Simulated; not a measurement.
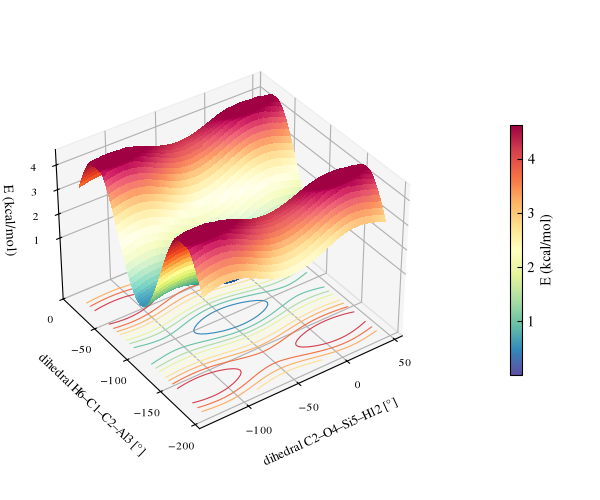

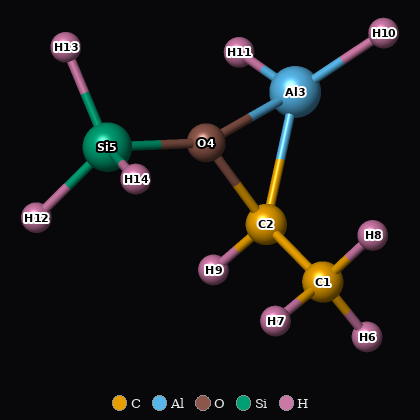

Energy landscape of C₂H₉AlOSi. Coordinates scanned: (1) dihedral C2–O4–Si5–H12; (2) dihedral H6–C1–C2–Al3. Nothing is relaxed (all other coordinates rigid). Grid: 17 × 17 points. All energies are given in kcal/mol relative to the relaxed molecule at the same level. Theory: RHF/def2-SVP.

The picture shows a relief with its contours projected below, any walls above the top of the colour scale cut off. Between grid points the surface is interpolated. The second picture is the structure at the lowest point.

Summarise what can be read from the map.

The lowest grid point is at dihedral C2–O4–Si5–H12 = −45.0°, dihedral H6–C1–C2–Al3 = −103.0°, 0.00 kcal/mol from the relaxed molecule at the same level. The energy also falls towards the edge at dihedral C2–O4–Si5–H12 = −135.0°, dihedral H6–C1–C2–Al3 = −103.0° (0.54 kcal/mol above the lowest) and dihedral C2–O4–Si5–H12 = 45.0°, dihedral H6–C1–C2–Al3 = −103.0° (0.61 kcal/mol above the lowest), where a further well may lie outside the range. The highest grid point, dihedral C2–O4–Si5–H12 = −112.5°, dihedral H6–C1–C2–Al3 = −170.5°, lies 4.88 kcal/mol above the lowest.

Grid values (kcal/mol):

```
dihedral H6–C1–C2–Al3 ↓, dihedral C2–O4–Si5–H12 →  −135.0  −112.5  −90.0  −67.5  −45.0  −22.5   0.0  22.5  45.0
                                            −13.0    3.19    3.35   3.23   2.90   2.70   2.87  3.23  3.40  3.26
                                            −35.5    4.76    4.88   4.65   4.29   4.19   4.45  4.78  4.84  4.63
                                            −58.0    4.05    4.18   3.90   3.49   3.40   3.72  4.10  4.11  3.82
                                            −80.5    1.78    1.97   1.74   1.30   1.15   1.45  1.87  1.95  1.66
                                           −103.0    0.54    0.77   0.64   0.23   0.00   0.22  0.64  0.83  0.61
                                           −125.5    1.74    1.93   1.82   1.48   1.25   1.42  1.80  2.00  1.85
                                           −148.0    4.03    4.16   3.97   3.64   3.50   3.71  4.05  4.16  3.98
                                           −170.5    4.75    4.89   4.62   4.24   4.14   4.43  4.79  4.83  4.57
                                           −193.0    3.19    3.39   3.15   2.72   2.57   2.86  3.28  3.36  3.07
```

The table holds every second grid line.

The input of one point:

```yaml
crystal:
  periodic: [false, false, false]
  atoms:
    - { symbol: C, position_ang: [-1.404514, 0.938718, 0.681342] }
    - { symbol: C, position_ang: [-0.071804, 0.285067, 0.94618] }
    - { symbol: Al, position_ang: [1.706514, 0.976881, 0.481679] }
    - { symbol: O, position_ang: [0.515323, -0.289784, -0.349358] }
    - { symbol: Si, position_ang: [0.043329, -1.586233, -1.298109] }
    - { symbol: H, position_ang: [-1.762903, 1.374021, 1.616762] }
    - { symbol: H, position_ang: [-2.168058, 0.235231, 0.334111] }
    - { symbol: H, position_ang: [-1.324891, 1.744734, -0.049297] }
    - { symbol: H, position_ang: [-0.155204, -0.556135, 1.632955] }
    - { symbol: H, position_ang: [1.811074, 2.331588, -0.32948] }
    - { symbol: H, position_ang: [2.990583, 0.275111, 1.084727] }
    - { symbol: H, position_ang: [-0.258457, -2.733933, -0.417228] }
    - { symbol: H, position_ang: [1.169709, -1.892741, -2.198858] }
    - { symbol: H, position_ang: [-1.158753, -1.233188, -2.079106] }
basis:
  gaussian: { orbitals: def2-SVP }
hamiltonian:
  xc: hf
output:
  forces: true
```

Time for the 289 points that were run: 32 min on 1 thread of Arm Neoverse N1 (shared host).
